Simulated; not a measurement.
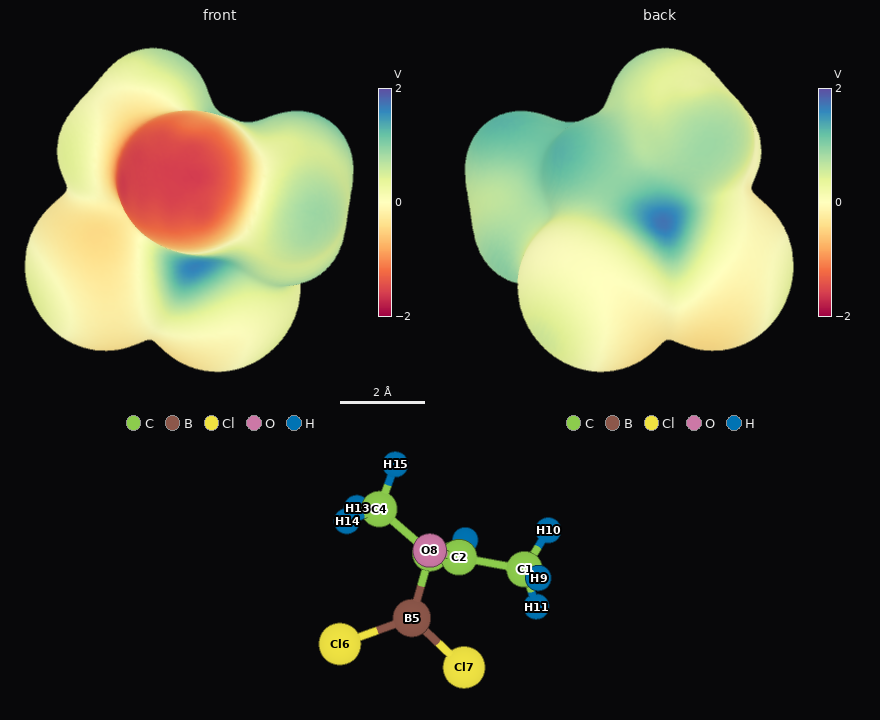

C4H7BCl2O (SMILES CC(=O)[C@H](C)B(Cl)Cl). The molecular electrostatic potential painted on the density surface at 0.002 e/bohr³, seen from the front and from behind; the colour scale runs from red (negative) to blue (positive). The bare structure is drawn below in the same view.

Geometry: B3LYP-D3(BJ)/def2-SVP.

Theory: isolated molecule in a Gaussian basis; Kohn-Sham density functional theory, functional PBE0.

```xyz
15

C    -0.1849    1.3343   -0.8263
C     1.2160    1.5363   -0.2946
C     1.5683    0.8199    1.0286
C     2.5634    1.6515    1.8477
B     2.0954   -0.6151    0.6404
Cl    3.8092   -0.9532    0.4905
Cl    0.9623   -1.9250    0.2959
O     2.0303    2.2300   -0.8571
H    -0.2657    1.7547   -1.8369
H    -0.8987    1.8466   -0.1590
H    -0.4557    0.2677   -0.8266
H     0.6235    0.6673    1.5776
H     2.8674    1.1235    2.7634
H     3.4611    1.8617    1.2523
H     2.1174    2.6158    2.1355
```

### Describe the electrostatic potential map.

The most negative region (about −1.6 V, or −37 kcal/mol for a unit charge) lies over O8, the most positive (about +1.6 V, or +37 kcal/mol for a unit charge) over B5. Cl6 shows a σ-hole: about +0.4 V, or +9 kcal/mol for a unit charge at the tip opposite its bond, against about −0.2 V on its flanks. O8 is a likely acceptor of a hydrogen bond.

### How polar is the molecule by this calculation?

Its dipole moment is 2.73 D.

Time and hardware: the run behind this (15 atoms in its input) took 9.6 s of wall time on 4 threads of Arm Neoverse V1. Launch command: `dft run input.yaml --threads 4 --pin off --max-ram 7830MiB --events-out events.jsonl --progress --plain --runs-dir runs`. The host was shared, and the program was a development build.
